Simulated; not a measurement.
# Offsets and T(E) for GaAs/AlAs, part 3 of 5

Is the second crystal in GaAs/AlAs a barrier for electrons, for holes, or both? The lead is GaAs zinc blende(111) and the layer set into it AlAs zinc blende(111), on a common net of side 4.059 Å (-0.2 % and +0.2 % against typed lattice constants near PBE's). Layer spacings come from each crystal relaxed along the normal on that net, and the joins take bond lengths estimated from both crystals. The first steps treat the bulk crystals alone. LDA has lattice constants of its own, so the true strain differs. A measured valence offset exists (0.57 eV, GaAs higher) and is compared at the end.

LDA DFT, plane waves, PAW files (the session's first sound run).

So far. Step 3 (The bulk crystal and its band edges, strain -0.0017 …): The searched edges give 0.121 eV, under the 0.179 eV of the mesh, which misses an edge. Step 5 (Band edges, strain 0.0018, crystal AlAs zinc …): The searched edges give 1.19 eV, as on the mesh.

## (6) Transmission through the layer, stack GaAs 12 / AlAs 2, barrier thickness 3.2 Å

This step: LDA DFT, plane waves, PAW files; ballistic transmission by layer matching, the first crystal as both leads.

System of this step: GaAs (12) / AlAs (2). The cell holds 14 atoms: 7 As, 6 Ga and 1 Al. Cell: a = 4.059 Å, b = 4.059 Å, c = 22.514 Å, α = 95.2°, β = 84.8°, γ = 120.0°. Regions: 0: GaAs, 12 atoms (6 As and 6 Ga); 1: AlAs, 2 atoms (1 As and 1 Al). The structure's axis is c.

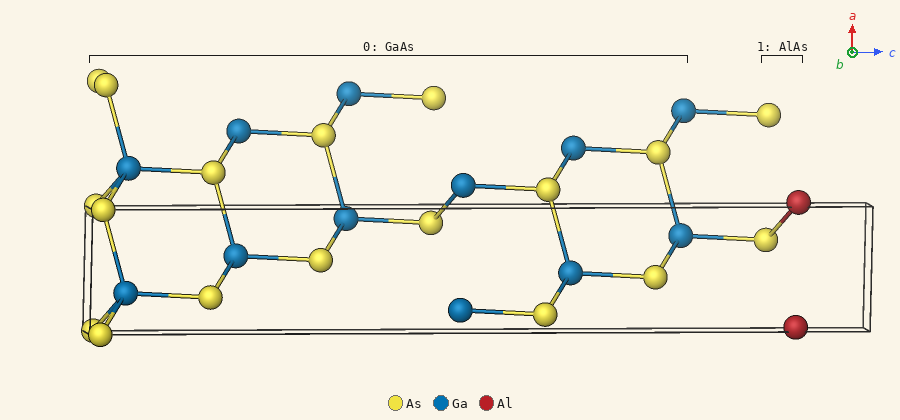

The cell of this step (arsenic yellow, gallium blue, aluminium red). Bonds to atoms that aren't drawn are left out. 2×1×1 cells are drawn. Some periodic images of atoms are drawn too.

The layer is set into the first crystal, whose middle serves as both leads. T(E) is solved over a window about the lead's gap, at the wavevectors (0, 0) and (-0.0286, 0.013).

Input file input.yaml:

```yaml
crystal:
  lattice:
    - [4.059, 0.0, 0.0]
    - [-2.0295, 3.515197114, 0.0]
    - [2.0295, -1.1717323713, 22.3917629345]
  atoms:
    - { symbol: As, position: [0.0, 0.0, 0.0] }
    - { symbol: Ga, position: [0.321927404, 0.678072596, 0.0342177879] }
    - { symbol: As, position: [0.2857544173, 0.7142455827, 0.142736748] }
    - { symbol: Ga, position: [0.6076818214, 0.3923181786, 0.1769545359] }
    - { symbol: As, position: [0.5715088347, 0.4284911653, 0.285473496] }
    - { symbol: Ga, position: [-0.1065637613, 0.1065637613, 0.319691284] }
    - { symbol: As, position: [-0.142736748, 0.142736748, 0.428210244] }
    - { symbol: Ga, position: [0.179190656, 0.820809344, 0.462428032] }
    - { symbol: As, position: [0.1430176693, 0.8569823307, 0.570946992] }
    - { symbol: Ga, position: [0.4649450733, 0.5350549267, 0.60516478] }
    - { symbol: As, position: [0.4287720866, 0.5712279134, 0.7136837401] }
    - { symbol: Ga, position: [-0.2493005093, 0.2493005093, 0.747901528] }
    - { symbol: As, position: [-0.2856265515, 0.2856265515, 0.8568796545] }
    - { symbol: Al, position: [0.0361771779, 0.9638228221, 0.8914684663] }
kpoints:
  mp_grid: { grid: [8, 8, 1] }
scf:
  occupations: { method: fermi_dirac, width: 0.02585 }
  max_iter: 120
hamiltonian:
  xc: lda
output:
  eigenvalues: true
  transmission:
    leads: [[5, 7]]
    kpoints: [[0.0, 0.0], [-0.0286, 0.013]]
    e_range: [-1.56, 2.04]
    de: 0.04
  write_potential: true
  write_density: true
  volumetric_format: npy
```

Command:

```console
$ dft run input.yaml --threads 4 --pin off --max-ram 16384MiB --backend cpu --events-out ev --progress --plain --runs-dir out
```

Numbers of over 12 decimals in the logs are rounded to 6 here.

The log of the run:

```text
Warning: crystal.symmetry: narrowed to the stabiliser of the k-point mesh — unitary ops 6 → 2; excluded 4 operations that carry a point of the 8×8×1 mesh (shift [0, 0, 0]) off the mesh (the run samples exactly the mesh kpoints.mp_grid names, as under crystal.symmetry.detect: false, and its converged state has the mesh's symmetry, not the crystal's; ε∞, the Born charges and the force constants of a linear response (`dielectric:` by the response, `phonons.method: dfpt`) are averaged over those of the crystal's operations that the state keeps within a tolerance, where `mesh_tensors`, `unaveraged_element` or `gamma_mean_max_change_ev_ang2` stands beside them; [rest of the remark cut]
[...]
Crystal: 14 atoms, lattice volume = 319.490 Å³
Basis set: ecut = 420 eV, 6243 PW (Γ)
Bands: 112, of which v1, the nominal top of the filled ones, is band 93 counted from 1 (92 counted from 0)
Symmetry: 2 space group operations
k-points: 21 of 64 (time reversal used)
[...]
SCF iter   1: F=—  HF=-56175.091084 eV  |F-HF|=—  |Δ(HF+E_count)|=         —  Δρ=4.99e-3  dr2=5.73e-2  ethr=1.77e-3  ⟨swp⟩=6.1  Hψ=8492  notcnv=0  defer=14
[...]
SCF iter   8: F=-56175.066735 eV  HF=-56175.066735 eV  |F-HF|=5.30e-8  |Δ(HF+E_count)|=   2.95e-8  Δρ=3.96e-6  dr2=8.18e-8  ethr=5.38e-11  ⟨swp⟩=7.2  Hψ=9025  notcnv=0
SCF 1 converged in 8 iterations: F = -56175.066735 eV  dr2 = 8.18e-8
[...]
transmission: 12 of 56 steps passed
transmission: 20 of 56 steps passed
[...]
transmission: 56 of 56 steps passed
SCF converged after 8 iterations
Free energy (F): -56175.066735 eV
[...]
Internal energy: -56175.066504 eV  (E = F + TS)
E sigma→0 (E₀):  -56175.066619 eV
Entropy (-TS):   -0.000231 eV (-0.017 meV/atom)
Fermi energy:    7.723509 eV
[...]
--- Band table (eV; the first three rows and the last of 21) ---
  k-point 0: bands = [... 89 lower, 7.1510, 7.4284, 7.4284, 7.6356, 7.8114, 8.0886, 8.2136, 8.4380, ... 15 higher]
  k-point 1: bands = [... 89 lower, 6.7436, 7.1007, 7.2231, 7.4048, 9.0945, 9.1742, 9.2588, 9.4263, ... 15 higher]
  k-point 2: bands = [... 89 lower, 6.4124, 6.5696, 6.7650, 6.8765, 9.2155, 9.4036, 9.4387, 9.5749, ... 15 higher]
  k-point 20: bands = [... 89 lower, 6.0209, 6.0887, 6.2725, 6.3014, 8.7472, 8.9685, 9.0147, 9.0481, ... 15 higher]
--- Transmission ---
  basis      : 121 plane waves across, 28 finite elements along
  points     : 2, as listed
  energies   : 91 from -1.560000 to 2.040000 eV about the Fermi level, 0.040000 eV apart; the leads are filled to 0.000000 eV, and channels, transmission and decay are at -0.000000 eV
  crystal 0  : As1Ga1, at the sites [5, 7], period 3.1961 Å, over 20.77 Å; its Hamiltonian steps by up to 8.4 meV
    offset         : up to 0.0000 Å between an atom of the period and one for which it stands
    channels       : 0.000000e0 a spin
    conductance    : none, the energies end too early or step too widely for 300 K: set another output.transmission.e_range or a lower de, or, where they end at an eighth of basis.ecutwfc, a higher one
    slowest decay  : 0.0124 /Å at (0.0000, 0.0000)
  junction   : crystal 0 to crystal 0, 11.95 to 31.15 Å
    transmission   : 0.000000e0 a spin
[...]
```

The job ended after 34 s (4 threads of Arm Neoverse V1, shared host; peak memory 1.3 GiB).

Numbers from this step:

```yaml
free_energy: -56175.0667 eV
fermi_energy: 7.724 eV
potential_step_in_the_lower_lead: 8.4 meV
slowest_decay_in_the_lead_at_its_filling_level: 0.0124 Å⁻¹
```

One spin. Table of transmission, mean over the listed wavevectors by energy, zero at the Fermi level:

```csv
energy (eV),"transmission, mean over the listed wavevectors"
-1.5200,1.28
-1.2400,2.63
-1.2000,2.63
-1.0000,2.58
-0.7600,2.45
-0.5200,1.90
-0.2400,0.967
0.0000,0
0.2400,0.473
0.4800,1.02
0.7600,1.08
1.0000,1.03
1.2400,0
1.4800,0
1.7600,0
2.0000,0
```

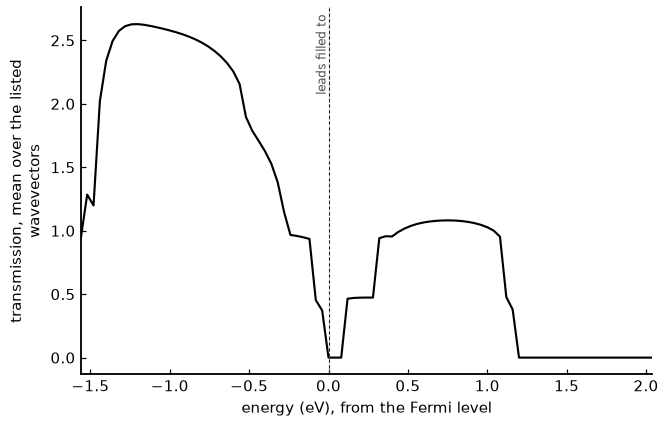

Transmission, mean over the listed wavevectors against energy.

Lower lead, k parallel (0, 0); values up to 1.5 1/Å, a degenerate pair printed once or twice; energies at which all values exceed this have no row. Im kz of the slowest decaying states against energy, zero at the Fermi level:

```csv
energy (eV),decay 1 (Å⁻¹),decay 2 (Å⁻¹),decay 3 (Å⁻¹),decay 4 (Å⁻¹)
-1.520,0.159,0.159,0.884,1.13
-1.000,0.740,1.09,1.27,-
-0.520,0.587,1.05,1.05,1.24
0.000,0.0124,0.209,0.362,1.01
0.480,0.312,0.961,1.17,-
1.000,0.353,0.908,1.13,-
1.480,0.163,0.359,0.359,0.854
2.000,0.213,0.341,0.789,0.789
```

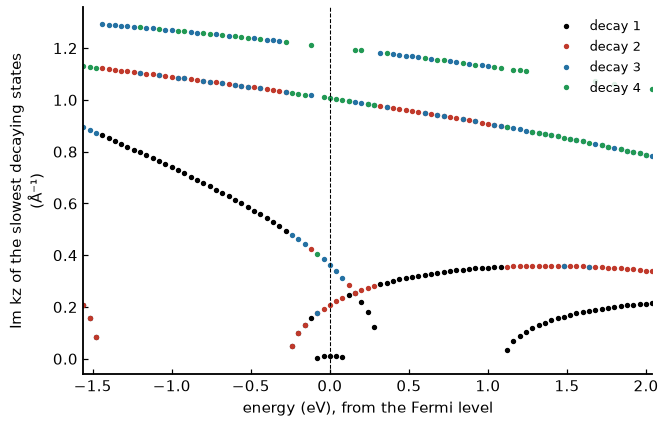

Im kz of the slowest decaying states, plotted against energy.

Lower lead, k parallel (0, 0). Table of Re kz of states that move upwards by energy, zero at the Fermi level:

```csv
energy (eV),channel 1 (Å⁻¹),channel 2 (Å⁻¹),channel 3 (Å⁻¹)
-1.5200,-0.187,-,-
-1.2400,-0.654,-0.654,-0.154
-1.0000,-0.502,-0.502,-0.126
-0.7600,-0.376,-0.376,-0.0973
-0.5200,-0.252,-0.252,-0.0675
-0.2400,-0.0304,-,-
0.0000,-,-,-
0.2400,0.0315,-,-
0.4800,-0.719,0.0708,-
0.7600,-0.537,0.124,-
1.0000,-0.401,0.192,-
1.2400,-,-,-
```

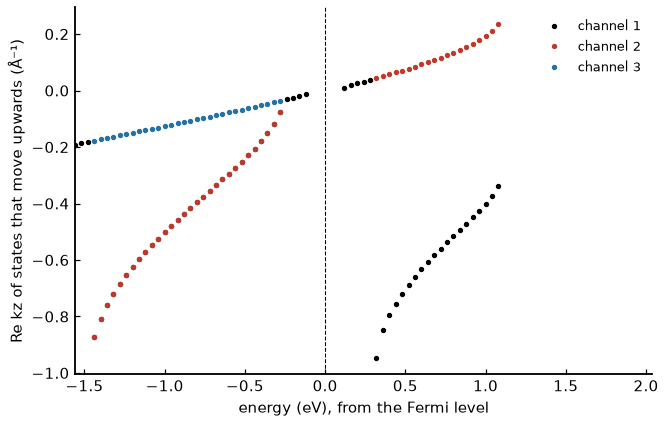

Re kz of states that move upwards against energy.

Lower lead, k parallel (-0.0286, 0.013); values up to 1.5 1/Å, a degenerate pair printed once or twice; energies at which all values exceed this have no row. The Im kz of the slowest decaying states by energy, zero at the Fermi level:

```csv
energy (eV),decay 1 (Å⁻¹),decay 2 (Å⁻¹),decay 3 (Å⁻¹),decay 4 (Å⁻¹)
-1.5200,0.121,0.907,1.13,1.13
-1.2400,0.832,1.11,1.11,1.28
-1.0000,0.765,1.09,1.09,1.27
-0.7600,0.694,1.07,1.07,1.26
-0.5200,0.0150,0.616,1.05,1.05
-0.2400,0.0861,0.101,0.513,1.03
0.0000,0.0162,0.214,0.216,0.406
0.2400,0.0186,0.255,0.274,0.274
0.4800,0.311,0.311,0.962,0.963
0.7600,0.337,0.338,0.933,0.934
1.0000,0.350,0.351,0.908,0.909
1.2400,0.0801,0.0808,0.356,0.357
1.4800,0.154,0.154,0.356,0.357
1.7600,0.192,0.193,0.349,0.350
2.0000,0.210,0.210,0.339,0.340
```

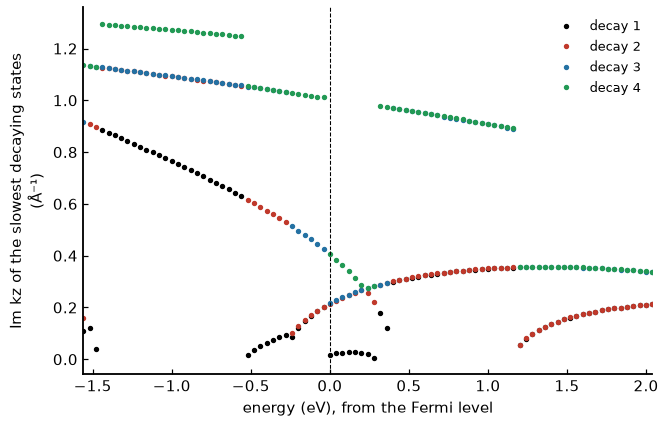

Im kz of the slowest decaying states against energy.

Lower lead, k parallel (-0.0286, 0.013). Table of Re kz of states that move upwards by energy, zero at the Fermi level:

```csv
energy (eV),channel 1 (Å⁻¹),channel 2 (Å⁻¹),channel 3 (Å⁻¹)
-1.5200,-0.874,-0.181,-
-1.2400,-0.673,-0.576,-0.147
-1.0000,-0.527,-0.437,-0.115
-0.7600,-0.404,-0.318,-0.0786
-0.5200,-0.280,-0.201,-
-0.2400,-0.0836,-,-
0.0000,-,-,-
0.2400,-,-,-
0.4800,-0.792,0.0540,-
0.7600,-0.579,0.110,-
1.0000,-0.442,0.172,-
1.2400,-,-,-
```

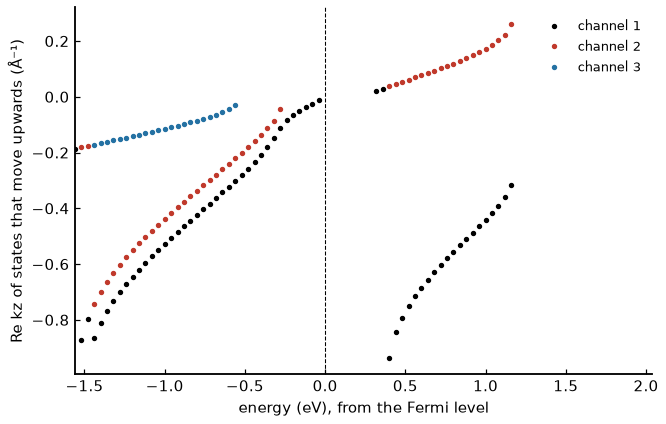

Re kz of states that move upwards against energy.

At the listed wavevectors the lead's channels close after -0.04 eV and open again at +0.12 eV (grid energies). At +0.32 eV, 0.2 eV over the upper of these grid energies, the mean transmission is 0.94, and at -0.24 eV it is 0.97. In the worse lead the potential repeats within 8.4 meV, which the program lets pass.

(Part 3 of 5 ends here.)

[Logs are printed without paths, hosts, clocks, repeated set-up lines and the standing remarks that a program may print on its own settings, such as how far it seeks lower states.]

[Hosts, paths, dates, database ids (printed as entryN), source tags and the programs' standing remarks are cut or masked in the printed files.]
